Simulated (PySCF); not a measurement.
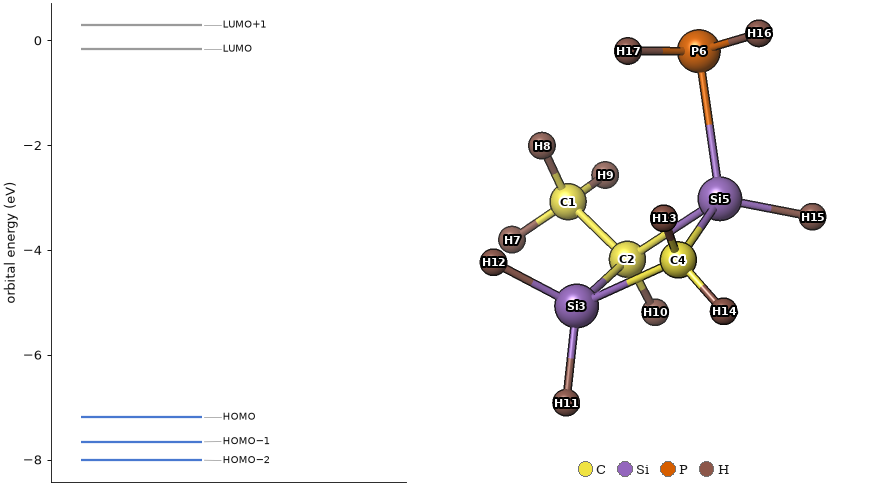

C₃H₁₁PSi₂, SMILES C[C@@H]1[SiH2]C[Si@@H]1P. Kohn-Sham orbital energies near the frontier, PBE0/def2-SVPD, PySCF, at a GFN2-xTB geometry (no frequency check), isolated molecule; empty levels in grey, levels within 0.03 eV side by side.

**Where do the frontier orbitals lie?**

HOMO at −7.19 eV, LUMO at −0.16 eV, 7.02 eV apart.

**On which atoms do HOMO and LUMO mostly sit?**

HOMO: P6 48 %, Si5 12 %, C4 12 %. LUMO: Si3 20 %, Si5 17 %, C4 10 % (Löwdin shares).

**List the levels with the atoms that carry most of them (a dash for levels above zero or within 0.03 eV of another, where shares mean little).**

| orbital | energy (eV) | Löwdin shares |
| --- | --- | --- |
| LUMO+1 | 0.30 | – |
| LUMO | −0.16 | Si3 20 %, Si5 17 %, C4 10 % |
| HOMO | −7.19 | P6 48 %, Si5 12 %, C4 12 % |
| HOMO−1 | −7.66 | C2 32 %, Si5 15 %, P6 10 % |
| HOMO−2 | −8.01 | C2 27 %, C4 22 %, Si3 14 % |

Known limits of this run: the tight-binding geometry is rougher than a DFT one and adds to the error; one conformer of a flexible molecule; empty levels above zero depend strongly on the basis.

Run time: the TDDFT PBE0/def2-SVPD run behind this (17 atoms in its input) took 70 s of wall time on one thread of Arm Neoverse N1, with a peak memory of 0.86 GiB. The host was shared with other jobs, which can slow a run.
